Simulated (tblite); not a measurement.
```xyz
16
charge 0, multiplicity 1
C     2.1272    0.5572   -0.1198
C     0.8821   -0.0937   -0.7093
C    -0.1449   -0.4129    0.3773
C    -1.4383   -1.0573   -0.1689
O    -2.4386   -0.0908    0.0782
C    -1.9255    0.9550    0.7522
O    -2.5513    1.8994    1.1002
O    -0.6168    0.7842    0.9820
H     1.8529    1.4570    0.4238
H     2.6260   -0.1224    0.5672
H     2.8233    0.8227   -0.9108
H     0.4236    0.5804   -1.4359
H     1.1447   -1.0246   -1.2159
H     0.3181   -1.0188    1.1638
H    -1.7033   -1.9832    0.3498
H    -1.3870   -1.2431   -1.2452
```

What structure does this define?

Formula C₅H₈O₃. Its SMILES string is `CC[C@@H]1COC(=O)O1`. Independent rings (smallest set): 1 of 5 members. This geometry has C1 symmetry. Coordination: 4 C tetrahedral; 2 O bent; 1 C trigonal planar.

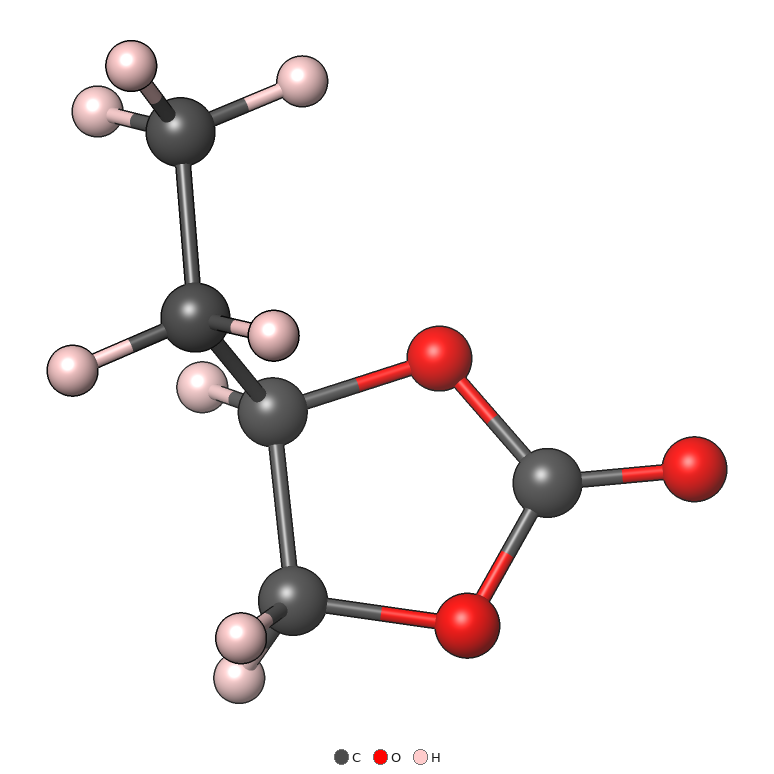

Source: calculation with tblite.
